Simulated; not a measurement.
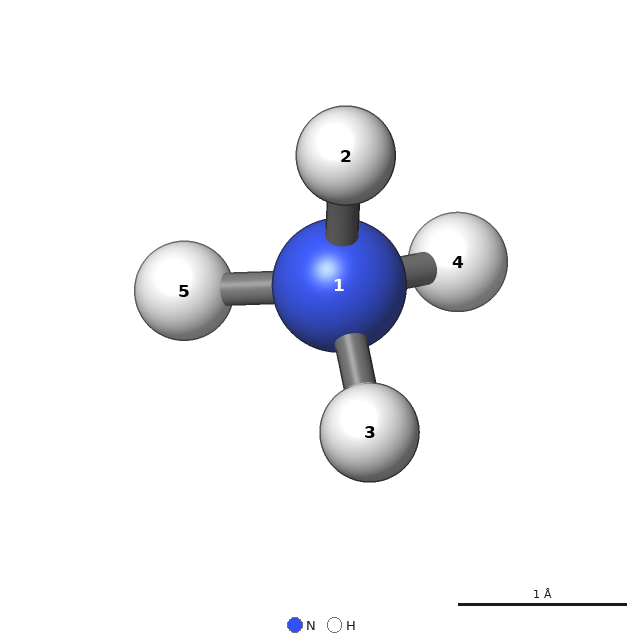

Atoms carry their numbers in the input. State: charge +1, singlet. The computed structure is the end point of a PBE0-D4/def2-TZVP optimisation. No frequency run is at hand to confirm it as a minimum.

Give these bond angles: H2–N1–H3.

| angle | degrees |
| --- | --- |
| H2–N1–H3 | 109.5 |

Timing: the PBE0-D4/def2-TZVP relaxation behind this (5 atoms in its input) took 0.85 s (wall time) on 4 threads of Arm Neoverse V2. The host was shared, so the time is rough. The program was a development build.
